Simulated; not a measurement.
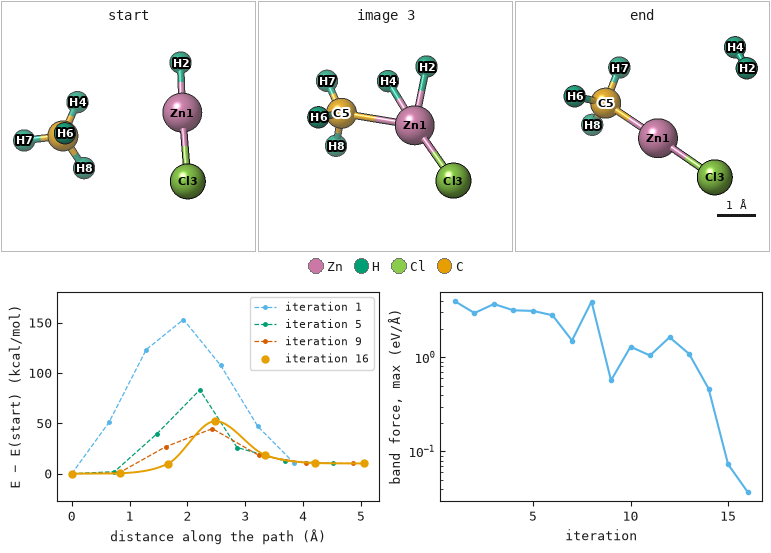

A nudged-elastic-band calculation for CH5ClZn, made up at the start of ZnHCl and CH4. Images are numbered from 0 (start) to 6 (end). The plot follows the band through its iterations. A ball-and-stick model, seen at a tilt.

The calculation used an electronic-structure code, RKS PBE0-D4/def2-SVP.

The input:
```yaml
crystal:
  periodic: [false, false, false]
  atoms:
    - {symbol: Zn, position_ang: [-1.060621, -1.248638, -1.294684]}
    - {symbol: H, position_ang: [-0.192159, -2.467032, -1.022823]}
    - {symbol: Cl, position_ang: [-2.307293, 0.391698, -1.726163]}
    - {symbol: H, position_ang: [1.114282, -0.339676, 0.649233]}
    - {symbol: C, position_ang: [0.710335, 0.661675, 0.805709]}
    - {symbol: H, position_ang: [-0.285466, 0.599607, 1.245347]}
    - {symbol: H, position_ang: [1.367433, 1.204186, 1.485281]}
    - {symbol: H, position_ang: [0.653487, 1.198080, -0.141798]}
basis:
  gaussian: {orbitals: def2-SVP}
hamiltonian: {xc: pbe0, dispersion: d4}
neb:
  images: 5
  climbing: true
  max_iterations: 40
  initial_path: idpp
  final_atoms:
    - {symbol: Zn, position_ang: [-0.846909, 0.357243, -0.536683]}
    - {symbol: H, position_ang: [0.150226, -2.505215, -0.836379]}
    - {symbol: Cl, position_ang: [-2.181568, -0.505085, -1.926166]}
    - {symbol: H, position_ang: [0.729494, -2.476114, -0.364459]}
    - {symbol: C, position_ang: [0.358754, 1.163757, 0.728949]}
    - {symbol: H, position_ang: [-0.183754, 1.485156, 1.619746]}
    - {symbol: H, position_ang: [1.125410, 0.446689, 1.027743]}
    - {symbol: H, position_ang: [0.848348, 2.033472, 0.287350]}
```

Command:
```bash
dft run in.yaml --threads 4 --pin off --events-out ev --progress --plain --max-ram 9574MiB
```

Judge this run.

Answer. The run is converged, with reservations. The band converged in 16 iterations. The largest component of the band force went from 3.9 to 0.037 eV/Å. The climbing image converged on the top of the path. Its curvatures weren't checked. The largest force component is 0.28 eV/Å at the start and 0.41 eV/Å at the end; unless such forces sit on atoms held in place, that end is no minimum, and the barrier measured from it can be far off. The first iteration put the highest image at 153.2 kcal/mol. The highest point, image 3, lies 52.2 kcal/mol above the start and 42.0 kcal/mol above the end; the end is at +10.2 kcal/mol relative to the start.

Limits of the set-up: the start holds two separate molecules, 3.0 Å apart at their closest, whose relative position is a soft coordinate.

Time and hardware: a run of the calculation behind this (8 atoms in its input) took 3.5 min (wall time) on 4 threads of Arm Neoverse V1. The host was shared, so the time is rough. The program was a development build.
